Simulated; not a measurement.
# ZnGe2N3: a trial structure relaxed, part 2 of 3

The task: take a trial cell of ZnGe2N3 to zero force and stress.

DFT PBE, scalar-relativistic, plane waves, PAW. Earlier steps stand in the parts before.

## 3. A loose first relaxation

File input.yaml:

```yaml
crystal:
  lattice:
    - [5.26485256, 0.0, 0.0]
    - [-2.63242628, 4.55949606, 0.0]
    - [0.0, 0.0, 4.0190921]
  atoms:
    - { symbol: Zn, position: [0.0, 0.0, 0.0] }
    - { symbol: Ge, position: [0.33333333, 0.66666667, 0.5] }
    - { symbol: Ge, position: [0.66666667, 0.33333333, 0.5] }
    - { symbol: "N", position: [0.5, 0.0, 0.5] }
    - { symbol: "N", position: [0.0, 0.5, 0.5] }
    - { symbol: "N", position: [0.5, 0.5, 0.5] }
basis:
  ecutwfc: 420
kpoints:
  mp_grid: { grid: [6, 6, 4] }
hamiltonian:
  xc: pbe
scf:
  occupations: { method: gaussian, width: 0.1 }
  lower_state_search: "off"
output:
  forces: true
  stress: true
  eigenvalues: true
relax:
  adjacent_minimum: "off"
  f_tol: 0.04
  max_steps: 70
  cell: { stress_tol: 0.4 }
```

On the command line:

```
dft run input.yaml --threads 1 --pin off --max-ram 2560MiB --backend cpu --events-out ev --progress --plain --runs-dir out
```

Log:

```text
Warning: RAYON_NUM_THREADS=1 ignored (pool sized by the plan → 1); use --threads N
Engine: dft, x86_64-unknown-linux-gnu
Pseudopotentials: kind: paw
Pseudopotential: Zn, paw, valence charge 12, recommended cutoff 420 eV (normal), Zn.paw
Pseudopotential: Ge, paw, valence charge 14, recommended cutoff 420 eV (normal), Ge.paw
Pseudopotential: N, paw, valence charge 5, recommended cutoff 420 eV (normal), N.paw
Functional definition: PBE
  parameter kappa = 0.804
  parameter beta = 0.06672455060314922
  exchange = pbe_x(kappa = kappa, mu = beta*pi^2/3)
  correlation = pbe_c(beta = beta)
Crystal: 6 atoms, lattice volume = 96.479 Å³
Basis set: ecut = 420 eV, 1867 PW (Γ), exchange–correlation on 72×72×54 points (8 copies of the dense FFT grid, shifted against one another)
Bands: 34, of which v1, the nominal top of the filled ones, is band 28 counted from 1 (27 counted from 0)
Symmetry: 24 space group operations
Space group: P6/mmm (ITA 191), of the structure as read, at distance tolerance 4.6e-5 Å
k-points: 21 of 144
Non-local potential: Zn, projectors of the file, l = 0: 2, l = 1: 2, l = 2: 3, l = 3: 1
Non-local potential: Ge, projectors of the file, l = 0: 2, l = 1: 2, l = 2: 3, l = 3: 1
Non-local potential: N, projectors of the file, l = 0: 2, l = 1: 2, l = 2: 1
PAW form: soft (Blöchl's): semilocal exchange-correlation on the pseudo side does not see the compensation charge
PAW one-centre angular grid: Zn, 590 points (default); XC on 64 Gauss nodes
PAW one-centre angular grid: Ge, 590 points (default); XC on 64 Gauss nodes
PAW one-centre angular grid: N, 110 points (default); XC on 64 Gauss nodes
Initial density: superposition of atomic densities (neutral atoms: chi_scale 0, normalization atom), corrected by the library's trained network
Initial wavefunctions: pseudopotential atomic-orbital guess
Functional: x = pbe(κ = 0.804, μ = 0.2195149727645171), c = pbe(β = 0.06672455060314922)
SCF iter   1: F=—  HF=-13047.296921 eV  |F-HF|=—  |Δ(HF+E_count)|=         —  Δρ=4.78e-3  dr2=1.47e-2  ethr=1.77e-3  ⟨swp⟩=5.9  Hψ=3002  notcnv=0
preconditioner: auto → LDOS  [metal: Δε(μ)=0.045 eV  Ē_g=17.804 eV  σ=0.100 eV  W_gap=0.24  n_scr=26 (ndim 8)  ℏωp=28.0 eV  f_vac=0.096  D(μ)=5.68/eV (n_scr^D=58)  β→1.0]
SCF iter   2: F=—  HF=-13047.296651 eV  |F-HF|=—  |Δ(HF+E_count)|=   2.70e-4  Δρ=1.61e-3  dr2=1.14e-3  ethr=2.68e-5  ⟨swp⟩=2.0  Hψ=1327  notcnv=0  defer=21
SCF iter   3: F=—  HF=-13047.297837 eV  |F-HF|=—  |Δ(HF+E_count)|=   1.19e-3  Δρ=1.51e-3  dr2=2.07e-3  ethr=2.07e-6  ⟨swp⟩=2.0  Hψ=951  notcnv=0  defer=21
SCF iter   4: F=—  HF=-13047.296972 eV  |F-HF|=—  |Δ(HF+E_count)|=   8.65e-4  Δρ=4.22e-4  dr2=9.36e-5  ethr=2.07e-6  ⟨swp⟩=2.0  Hψ=918  notcnv=0  defer=21
SCF iter   5: F=—  HF=-13047.296849 eV  |F-HF|=—  |Δ(HF+E_count)|=   1.23e-4  Δρ=1.07e-4  dr2=2.47e-5  ethr=1.70e-7  ⟨swp⟩=2.0  Hψ=1175  notcnv=0  defer=23
SCF iter   6: F=—  HF=-13047.296845 eV  |F-HF|=—  |Δ(HF+E_count)|=   4.00e-6  Δρ=6.66e-5  dr2=8.32e-6  ethr=4.50e-8  ⟨swp⟩=3.0  Hψ=1324  notcnv=0  defer=23
SCF iter   7: F=—  HF=-13047.296843 eV  |F-HF|=—  |Δ(HF+E_count)|=   1.97e-6  Δρ=3.23e-5  dr2=1.67e-6  ethr=1.51e-8  ⟨swp⟩=2.0  Hψ=1101  notcnv=0  defer=23
SCF iter   8: F=-13047.296842 eV  HF=-13047.296842 eV  |F-HF|=3.85e-8  |Δ(HF+E_count)|=   1.62e-7  Δρ=9.60e-6  dr2=9.51e-8  ethr=1.82e-10  ⟨swp⟩=8.0  Hψ=3250  notcnv=0
SCF 1 converged in 8 iterations: F = -13047.296842 eV  dr2 = 9.51e-8
relax step   1: F+E_penalty+E_count = -13047.29684238 eV  Δ(F+E_penalty+E_count) = +0.000e0 eV  max|allowed force component| = 1.665e-16 eV/Å  Δτ_max = 0.0000 Å  P = +68.967 GPa  Ω = 96.479 Å³  (8 SCF iters, dr2 threshold 1.00e-7 eV, accepted)
Crystal: 6 atoms, lattice volume = 105.944 Å³
Basis set: ecut = 420 eV, 2083 PW (Γ), exchange–correlation on 72×72×54 points (8 copies of the dense FFT grid, shifted against one another)
Initial density: handed on by an earlier stage of this run
Initial wavefunctions: those handed on with the density
SCF iter   1: F=—  HF=-13052.388673 eV  |F-HF|=—  |Δ(HF+E_count)|=         —  Δρ=4.45e-2  dr2=2.98e0  ethr=3.10e-3  ⟨swp⟩=7.1  Hψ=2979  notcnv=0
preconditioner: auto → LDOS  [metal: Δε(μ)=0.023 eV  Ē_g=17.171 eV  σ=0.100 eV  W_gap=0.13  n_scr=26 (ndim 8)  ℏωp=26.8 eV  f_vac=0.122  D(μ)=4.46/eV (n_scr^D=32)  β→1.0]
SCF iter   2: F=—  HF=-13051.865823 eV  |F-HF|=—  |Δ(HF+E_count)|=   5.23e-1  Δρ=2.21e-2  dr2=5.65e-1  ethr=3.10e-3  ⟨swp⟩=2.7  Hψ=1380  notcnv=0  defer=35
SCF iter   3: F=—  HF=-13051.848728 eV  |F-HF|=—  |Δ(HF+E_count)|=   1.71e-2  Δρ=5.34e-3  dr2=2.37e-2  ethr=1.03e-3  ⟨swp⟩=2.0  Hψ=1504  notcnv=0  defer=35
SCF iter   4: F=—  HF=-13051.845000 eV  |F-HF|=—  |Δ(HF+E_count)|=   3.73e-3  Δρ=3.02e-3  dr2=7.70e-3  ethr=4.31e-5  ⟨swp⟩=2.0  Hψ=1240  notcnv=0  defer=35
SCF iter   5: F=—  HF=-13051.844322 eV  |F-HF|=—  |Δ(HF+E_count)|=   6.78e-4  Δρ=1.07e-3  dr2=2.22e-3  ethr=1.40e-5  ⟨swp⟩=3.0  Hψ=1432  notcnv=0  defer=35
SCF iter   6: F=—  HF=-13051.843897 eV  |F-HF|=—  |Δ(HF+E_count)|=   4.25e-4  Δρ=5.02e-4  dr2=5.78e-4  ethr=4.03e-6  ⟨swp⟩=2.0  Hψ=934  notcnv=0  defer=35
SCF iter   7: F=—  HF=-13051.843770 eV  |F-HF|=—  |Δ(HF+E_count)|=   1.26e-4  Δρ=1.52e-4  dr2=5.26e-5  ethr=1.05e-6  ⟨swp⟩=1.0  Hψ=680  notcnv=0  defer=35
SCF iter   8: F=—  HF=-13051.843763 eV  |F-HF|=—  |Δ(HF+E_count)|=   7.10e-6  Δρ=5.15e-5  dr2=4.49e-6  ethr=9.56e-8  ⟨swp⟩=2.1  Hψ=1002  notcnv=0  defer=35
SCF iter   9: F=-13051.843765 eV  HF=-13051.843765 eV  |F-HF|=5.12e-9  |Δ(HF+E_count)|=   1.40e-6  Δρ=7.53e-6  dr2=8.74e-8  ethr=1.09e-9  ⟨swp⟩=9.4  Hψ=3356  notcnv=0
SCF 2 converged in 9 iterations: F = -13051.843765 eV  dr2 = 8.74e-8
relax step   2: F+E_penalty+E_count = -13051.84376464 eV  Δ(F+E_penalty+E_count) = -4.547e0 eV  max|allowed force component| = 7.401e-17 eV/Å  Δτ_max = 0.0000 Å  P = +33.840 GPa  Ω = 105.944 Å³  energy of the carried Pulay correction = -1.944e-2 eV  (9 SCF iters, dr2 threshold 6.00e-7 eV, accepted)
Crystal: 6 atoms, lattice volume = 114.462 Å³
Basis set: ecut = 420 eV, 2257 PW (Γ), exchange–correlation on 72×72×54 points (8 copies of the dense FFT grid, shifted against one another)
SCF iter   1: F=—  HF=-13054.274309 eV  |F-HF|=—  |Δ(HF+E_count)|=         —  Δρ=3.67e-2  dr2=2.28e0  ethr=3.10e-3  ⟨swp⟩=7.8  Hψ=3349  notcnv=0
preconditioner: auto → LDOS  [metal: Δε(μ)=0.015 eV  Ē_g=16.838 eV  σ=0.100 eV  W_gap=0.08  n_scr=26 (ndim 8)  ℏωp=25.7 eV  f_vac=0.103  D(μ)=5.69/eV (n_scr^D=56)  β→1.0]
SCF iter   2: F=—  HF=-13053.870578 eV  |F-HF|=—  |Δ(HF+E_count)|=   4.04e-1  Δρ=1.47e-2  dr2=1.17e-1  ethr=3.10e-3  ⟨swp⟩=2.5  Hψ=1255  notcnv=0  defer=25
SCF iter   3: F=—  HF=-13053.919100 eV  |F-HF|=—  |Δ(HF+E_count)|=   4.85e-2  Δρ=6.81e-3  dr2=5.12e-2  ethr=2.12e-4  ⟨swp⟩=2.0  Hψ=1379  notcnv=0  defer=25
SCF iter   4: F=—  HF=-13053.912422 eV  |F-HF|=—  |Δ(HF+E_count)|=   6.68e-3  Δρ=4.66e-3  dr2=3.90e-2  ethr=9.30e-5  ⟨swp⟩=2.0  Hψ=1392  notcnv=0  defer=24
SCF iter   5: F=—  HF=-13053.905388 eV  |F-HF|=—  |Δ(HF+E_count)|=   7.03e-3  Δρ=1.21e-3  dr2=2.74e-3  ethr=7.09e-5  ⟨swp⟩=2.0  Hψ=800  notcnv=0  defer=24
SCF iter   6: F=—  HF=-13053.905279 eV  |F-HF|=—  |Δ(HF+E_count)|=   1.09e-4  Δρ=2.80e-4  dr2=2.01e-4  ethr=4.99e-6  ⟨swp⟩=2.9  Hψ=1431  notcnv=0  defer=24
SCF iter   7: F=—  HF=-13053.905217 eV  |F-HF|=—  |Δ(HF+E_count)|=   6.26e-5  Δρ=1.41e-4  dr2=4.31e-5  ethr=3.65e-7  ⟨swp⟩=2.4  Hψ=1133  notcnv=0  defer=24
SCF iter   8: F=—  HF=-13053.905225 eV  |F-HF|=—  |Δ(HF+E_count)|=   8.00e-6  Δρ=4.37e-5  dr2=5.18e-6  ethr=7.84e-8  ⟨swp⟩=2.1  Hψ=845  notcnv=0  defer=24
SCF iter   9: F=-13053.905225 eV  HF=-13053.905225 eV  |F-HF|=3.74e-8  |Δ(HF+E_count)|=   6.83e-8  Δρ=1.04e-5  dr2=1.12e-7  ethr=1.09e-9  ⟨swp⟩=10.0  Hψ=3622  notcnv=0
SCF 3 converged in 9 iterations: F = -13053.905225 eV  dr2 = 1.12e-7
relax step   3: F+E_penalty+E_count = -13053.90522496 eV  Δ(F+E_penalty+E_count) = -2.061e0 eV  max|allowed force component| = 2.621e-17 eV/Å  Δτ_max = 0.0000 Å  P = +11.108 GPa  Ω = 114.462 Å³  energy of the carried Pulay correction = -3.552e-2 eV  (9 SCF iters, dr2 threshold 6.00e-7 eV, accepted)
[... 14 lines left out ...]
relax step   4: F+E_penalty+E_count = -13054.28360709 eV  Δ(F+E_penalty+E_count) = -3.784e-1 eV  max|allowed force component| = 8.327e-17 eV/Å  Δτ_max = 0.0000 Å  P = +2.513 GPa  Ω = 115.622 Å³  energy of the carried Pulay correction = -3.779e-2 eV  (9 SCF iters, dr2 threshold 6.00e-7 eV, accepted)
[... 12 lines left out ...]
relax step   5: F+E_penalty+E_count = -13054.32310026 eV  Δ(F+E_penalty+E_count) = -3.949e-2 eV  max|allowed force component| = 3.701e-17 eV/Å  Δτ_max = 0.0000 Å  P = +0.080 GPa  Ω = 113.914 Å³  energy of the carried Pulay correction = -3.485e-2 eV  (7 SCF iters, dr2 threshold 6.00e-7 eV, accepted)
[... 14 lines left out ...]
relax step   6: F+E_penalty+E_count = -13054.32808683 eV  Δ(F+E_penalty+E_count) = -4.987e-3 eV  max|allowed force component| = 7.401e-17 eV/Å  Δτ_max = 0.0000 Å  P = -0.187 GPa  Ω = 112.481 Å³  energy of the carried Pulay correction = -3.230e-2 eV  (9 SCF iters, accepted)
[... 14 lines left out ...]
relax step   7: F+E_penalty+E_count = -13054.49286234 eV  Δ(F+E_penalty+E_count) = -1.648e-1 eV  max|allowed force component| = 7.401e-17 eV/Å  Δτ_max = 0.0000 Å  P = +1.416 GPa  Ω = 112.481 Å³  stress off target by 2.05e0 GPa  SCF on the basis re-selected at this cell (its energy is not comparable with the rows above)  (9 SCF iters)
[... 14 lines left out ...]
relax step   8: F+E_penalty+E_count = -13054.49725692 eV  Δ(F+E_penalty+E_count) = -4.395e-3 eV  max|allowed force component| = 1.480e-16 eV/Å  Δτ_max = 0.0000 Å  P = +0.529 GPa  Ω = 113.292 Å³  energy of the carried Pulay correction = -1.408e-3 eV  (7 SCF iters, dr2 threshold 6.00e-7 eV, accepted)
[... 12 lines left out ...]
relax step   9: F+E_penalty+E_count = -13054.49617230 eV  Δ(F+E_penalty+E_count) = +1.085e-3 eV  max|allowed force component| = 7.401e-17 eV/Å  Δτ_max = 0.0000 Å  P = +0.008 GPa  Ω = 114.441 Å³  energy of the carried Pulay correction = -3.666e-3 eV  (7 SCF iters, dr2 threshold 6.00e-7 eV, accepted)
Basis set: ecut = 420 eV, 2263 PW (Γ), exchange–correlation on 90×90×50 points (8 copies of the dense FFT grid, shifted against one another)
iter 1 solved again at ethr=9.83e-8 eV; its pass at ethr=3.10e-3 eV (dr2=5.41e-5 eV) is discarded
SCF iter   1: F=—  HF=-13054.490720 eV  |F-HF|=—  |Δ(HF+E_count)|=         —  Δρ=5.94e-4  dr2=1.92e-5  ethr=9.83e-8  ⟨swp⟩=2.9  Hψ=4762  notcnv=0
preconditioner: auto → LDOS  [metal: Δε(μ)=0.025 eV  Ē_g=16.732 eV  σ=0.100 eV  W_gap=0.14  n_scr=26 (ndim 8)  ℏωp=25.7 eV  f_vac=0.017  D(μ)=6.44/eV (n_scr^D=56)  β→1.0]
SCF iter   2: F=—  HF=-13054.499750 eV  |F-HF|=—  |Δ(HF+E_count)|=   9.03e-3  Δρ=7.27e-5  dr2=8.49e-6  ethr=3.49e-8  ⟨swp⟩=2.0  Hψ=1089  notcnv=0
SCF iter   3: F=—  HF=-13054.499744 eV  |F-HF|=—  |Δ(HF+E_count)|=   6.82e-6  Δρ=2.43e-5  dr2=6.75e-7  ethr=1.54e-8  ⟨swp⟩=2.0  Hψ=933  notcnv=0
SCF iter   4: F=—  HF=-13054.499752 eV  |F-HF|=—  |Δ(HF+E_count)|=   8.02e-6  Δρ=2.03e-5  dr2=7.83e-7  ethr=1.23e-9  ⟨swp⟩=2.0  Hψ=921  notcnv=0
SCF iter   5: F=—  HF=-13054.499752 eV  |F-HF|=—  |Δ(HF+E_count)|=   2.77e-8  Δρ=1.05e-5  dr2=1.56e-7  ethr=1.23e-9  ⟨swp⟩=2.0  Hψ=904  notcnv=0
SCF iter   6: F=—  HF=-13054.499752 eV  |F-HF|=—  |Δ(HF+E_count)|=   2.36e-8  Δρ=2.57e-6  dr2=2.06e-8  ethr=2.83e-10  ⟨swp⟩=2.2  Hψ=951  notcnv=0
SCF iter   7: F=-13054.499752 eV  HF=-13054.499752 eV  |F-HF|=5.78e-10  |Δ(HF+E_count)|=   2.25e-9  Δρ=9.26e-7  dr2=1.67e-9  ethr=6.98e-12  ⟨swp⟩=3.0  Hψ=2609  notcnv=0
SCF 10 converged in 7 iterations: F = -13054.499752 eV  dr2 = 1.67e-9
relax step  10: F+E_penalty+E_count = -13054.49975160 eV  Δ(F+E_penalty+E_count) = -3.579e-3 eV  max|allowed force component| = 4.318e-17 eV/Å  Δτ_max = 0.0000 Å  P = +0.007 GPa  Ω = 114.441 Å³  stress off target by 2.76e-2 GPa  SCF on the basis re-selected at this cell (its energy is not comparable with the rows above)  (7 SCF iters)
basis re-selected at this cell: Δ(F+E_penalty+E_count) = -3.579e-3 eV, ΔP = -0.000 GPa vs the last step (what re-selecting the basis moved, of the pressure what is left beyond the Pulay correction that the steps carried, after the strain that the cell walked since its last selection, with what the two solves' SCF thresholds leave and, on support functions, any second-order correction that the steps lacked; it is no measure of the basis error at this ecutwfc). The dense FFT grid was sized anew with the basis: this SCF ran on 45×45×25 points, the steps before it on 40×40×25, so part of this shift can come from that change (see relax.cell in the input reference). This SCF's stress stands 2.76e-2 GPa from its target on what of the cell is left free (relax.cell.stress_tol is 4.00e-1 GPa) and its largest allowed force component is 4.32e-17 eV/Å (relax.f_tol is 4.00e-2 eV/Å): within both
SCF converged after 7 iterations
Free energy (F): -13054.499752 eV
Harris-Foulkes:  -13054.499752 eV  (|F-HF|=5.78e-10)
Internal energy: -13054.467553 eV  (E = F + TS)
E sigma→0 (E₀):  -13054.483653 eV
Entropy (-TS):   -0.032198 eV (-5.366 meV/atom)
Fermi energy:    4.108023 eV
--- Per-component energies (eV) ---
  E_band       = -469.474809
  E_kinetic    = 737.592685
  E_local      = -8403.097894  (includes V_loc(G=0)·N_el)
  E_nonlocal   = 1601.439488
  E_hartree    = 3545.545629
  E_xc         = -459.255335
  E_vxc        = -397.834131  (∫ρ·V_xc dr)
  E_paw        = -6260.700989  (= ΣΔE_a)
  E_vpaw       = -1098.668147  (= ΣTr[D̂ρ^β])
  E_aug_tail   = 0.000625  (compensation charges beyond the density's cutoff)
  E_ewald      = -3815.991762
  E_smearing   = -0.032198  (= −TS)
  E_closure    = -0.000000  (closes the sum)
  Σ components = -13054.499752   (vs F -13054.499752, Δ=0.00e0)
--- Forces (eV/Å), atoms counted from 1 ---
  atom   1  Zn     0.00000000     0.00000000     0.00000000
  atom   2  Ge     0.00000000    -0.00000000     0.00000000
  atom   3  Ge     0.00000000     0.00000000     0.00000000
  atom   4  N      0.00000000     0.00000000     0.00000000
  atom   5  N      0.00000000     0.00000000     0.00000000
  atom   6  N      0.00000000     0.00000000     0.00000000
  max |Σ_I F_I| component: 5.55e-17 eV/Å
--- Stress (GPa, compression-positive) ---
       -0.002799       0.000000       0.000000
        0.000000      -0.002799       0.000000
        0.000000       0.000000       0.027590
  P = ⅓ Tr σ = 0.0073 GPa (0.073 kbar)
--- Band table (eV; the first three rows and the last of 21) ---
  k-point 0: bands = ["-20.6109", "-20.5647", "-20.3889", "-20.3889", "-20.3880", "-20.3880", "-20.3728", "-20.3728", "-20.3378", "-20.3378", "-11.7250", "-9.2980", "-9.2980", "-6.4295", "-1.7226", "-1.6652", "-1.6652", "-1.6336", "-1.6336", "-1.2607", "-1.2607", "1.4937", "2.2582", "2.8433", "2.8433", "3.6986", "3.6986", "4.2609", "4.7716", "7.7963", "9.5918", "9.5918", "9.9448", "10.7918"]
  k-point 1: bands = ["-20.6069", "-20.5600", "-20.3907", "-20.3907", "-20.3874", "-20.3874", "-20.3742", "-20.3742", "-20.3376", "-20.3376", "-11.6186", "-9.2425", "-9.2425", "-6.2730", "-1.6918", "-1.6918", "-1.6708", "-1.6670", "-1.6670", "-1.1396", "-1.1396", "0.2179", "3.0011", "3.0011", "3.1951", "3.1951", "3.2131", "4.3019", "5.4989", "5.5563", "9.1838", "9.1838", "9.2903", "10.6605"]
  k-point 2: bands = ["-20.6029", "-20.5552", "-20.3924", "-20.3924", "-20.3871", "-20.3871", "-20.3756", "-20.3756", "-20.3375", "-20.3375", "-11.5067", "-9.1857", "-9.1857", "-6.1034", "-1.7348", "-1.7348", "-1.6693", "-1.6693", "-1.6352", "-1.0318", "-1.0318", "-0.5667", "2.7544", "2.7544", "3.1829", "3.1829", "4.3292", "4.3431", "4.4542", "6.1476", "6.8046", "8.6933", "8.6933", "9.7597"]
  k-point 20: bands = ["-20.5820", "-20.5820", "-20.4022", "-20.3930", "-20.3841", "-20.3841", "-20.3751", "-20.3592", "-20.3592", "-20.3215", "-10.6737", "-10.6737", "-9.2260", "-3.4402", "-3.4402", "-1.6781", "-1.6781", "-1.6685", "-1.6685", "-1.6115", "-0.5496", "0.5497", "0.5497", "1.9809", "2.3638", "3.2475", "3.2475", "4.2127", "7.4447", "7.4447", "7.8859", "9.6334", "9.6334", "9.7169"]
--- Relaxed structure (8 steps of the walk, 8 accepted, 2 SCFs on fresh bases) ---
  F+E_penalty+E_count = -13054.49975160 eV   max|allowed force component| = 4.318e-17 eV/Å   (the final SCF, on the basis selected at the relaxed cell)
  cell:  # Å, volume = 114.4405 Å³
    - [5.998801277920206, -1.8423343405583876e-35, 0.0]
    - [-2.999400638960103, 5.195114298933453, 0.0]
    - [0.0, 0.0, 3.6721480861579963]
  atoms:
    - { symbol: Zn, position: [-6.246602371840977e-34, -3.600664437705078e-35, 0.0] }
    - { symbol: Ge, position: [0.3333333333333333, 0.6666666666666666, 0.5] }
    - { symbol: Ge, position: [0.6666666666666666, 0.3333333333333333, 0.5] }
    - { symbol: N, position: [0.5, 3.5713311225302746e-35, 0.5] }
    - { symbol: N, position: [0.0, 0.5, 0.5] }
    - { symbol: N, position: [0.5, 0.5, 0.5] }
```

Run time: 33 s. Hardware: 1 thread of Intel Xeon 6975P-C (Granite Rapids), shared host; peak memory 0.47 GiB.

Relaxation path:

| step | E - E(step 1) (eV/cell) | largest force component (eV/Å) | pressure (GPa) | volume (Å³) |
| --- | --- | --- | --- | --- |
| 1 | 0.0000 | 0.0000 | 68.97 | 96.48 |
| 2 | -4.5469 | 0.0000 | 33.84 | 105.94 |
| 3 | -6.6084 | 0.0000 | 11.11 | 114.46 |
| 4 | -6.9868 | 0.0000 | 2.51 | 115.62 |
| 5 | -7.0263 | 0.0000 | 0.08 | 113.91 |
| 6 | -7.0312 | 0.0000 | -0.19 | 112.48 |
| 7 | -7.1960 | 0.0000 | 1.42 | 112.48 |
| 8 | -7.2004 | 0.0000 | 0.53 | 113.29 |
| 9 | -7.1993 | 0.0000 | 0.01 | 114.44 |
| 10 | -7.2029 | 0.0000 | 0.01 | 114.44 |

Step 1 is the start. Steps 7, 10 each repeat the geometry before them on a plane-wave basis chosen anew, so the energy can jump there without any move.

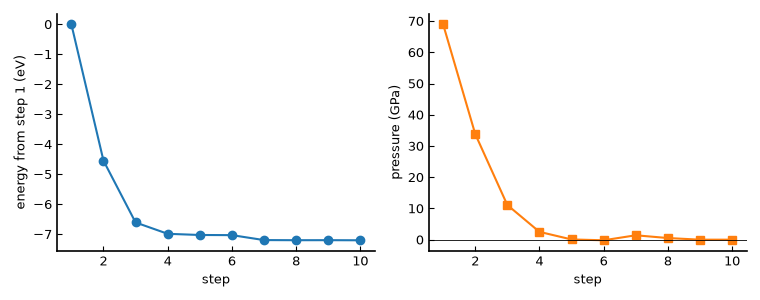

Energy and pressure along the relaxation.

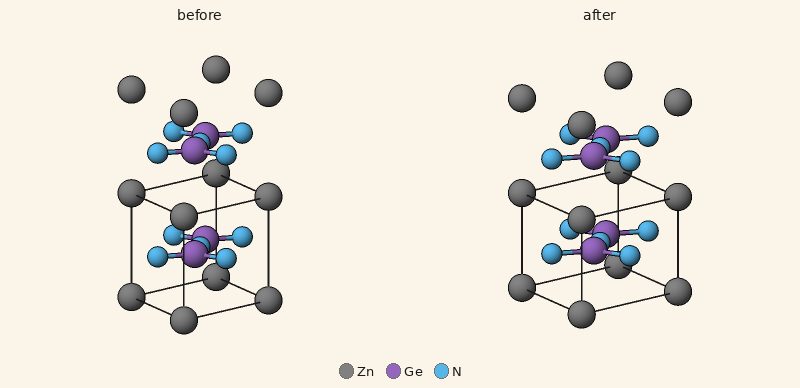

The structure before (left) and after (right) the relaxation, drawn at the same scale.

|  | before | after | change |
| --- | --- | --- | --- |
| a (Å) | 5.265 | 5.999 | +13.9 % |
| b (Å) | 5.265 | 5.999 | +13.9 % |
| c (Å) | 4.019 | 3.672 | -8.6 % |
| volume (Å³/atom) | 16.08 | 19.07 | +18.6 % |
| shortest distance (Å) | 1.520 | 1.732 | +13.9 % |
| space group (0.01 Å) | P6/mmm | P6/mmm | same |

The end holds layers, chains or molecules that no bond joins, and this functional has no dispersion term, so the space between them comes out too large.

The run keeps the 24 symmetry operations of the start, so it could not have lowered the symmetry.

## 4. Another rough relaxation

The end of the coarse run is made exact in the group found at a tolerance of 0.06 Å and reduced to its primitive cell.

File input.yaml:

```yaml
crystal:
  lattice:
    - [5.9988012779, 0.0, 0.0]
    - [-2.999400639, 5.1951142989, 0.0]
    - [0.0, 0.0, 3.6721480862]
  atoms:
    - { symbol: Zn, position: [0.0, 0.0, 0.0] }
    - { symbol: Ge, position: [0.3333333333, 0.6666666667, 0.5] }
    - { symbol: Ge, position: [0.6666666667, 0.3333333333, 0.5] }
    - { symbol: "N", position: [0.5, 0.0, 0.5] }
    - { symbol: "N", position: [0.0, 0.5, 0.5] }
    - { symbol: "N", position: [0.5, 0.5, 0.5] }
basis:
  ecutwfc: 420
kpoints:
  mp_grid: { grid: [3, 3, 6] }
hamiltonian:
  xc: pbe
scf:
  occupations: { method: gaussian, width: 0.1 }
  lower_state_search: "off"
output:
  forces: true
  stress: true
  eigenvalues: true
relax:
  adjacent_minimum: "off"
  f_tol: 0.04
  max_steps: 70
  cell: { stress_tol: 0.4 }
```

On the command line:

```
dft run input.yaml --threads 1 --pin off --max-ram 2560MiB --backend cpu --events-out ev --progress --plain --runs-dir out
```

Log (excerpt; [...] marks lines left out):

```text
[...]
relax step   2: F+E_penalty+E_count = -13054.49047164 eV  Δ(F+E_penalty+E_count) = -3.353e-8 eV  max|allowed force component| = 1.095e-16 eV/Å  Δτ_max = 0.0000 Å  P = -0.195 GPa  Ω = 114.441 Å³  stress off target by 2.75e-1 GPa  SCF on the basis re-selected at this cell (its energy is not [...]
SCF converged after 4 iterations
Free energy (F): -13054.490472 eV
[...]
E sigma→0 (E₀):  -13054.477728 eV
[...]
    - [0.0, 0.0, 3.6721480862]
  atoms:
    - { symbol: Zn, position: [0.0, 0.0, 0.0] }
    - { symbol: Ge, position: [0.3333333333333333, 0.6666666666666669, 0.49999999999999994] }
    - { symbol: Ge, position: [0.6666666666666666, 0.3333333333333333, 0.49999999999999994] }
    - { symbol: N, position: [0.5, 4.0389678347315804e-28, 0.49999999999999994] }
    - { symbol: N, position: [0.0, 0.5000000000000001, 0.49999999999999994] }
    - { symbol: N, position: [0.5, 0.5000000000000001, 0.49999999999999994] }
```

Run time: 4.4 s. Hardware: 1 thread of Intel Xeon 6975P-C (Granite Rapids), shared host; peak memory 0.44 GiB.

(Part 2 of 3 ends here.)
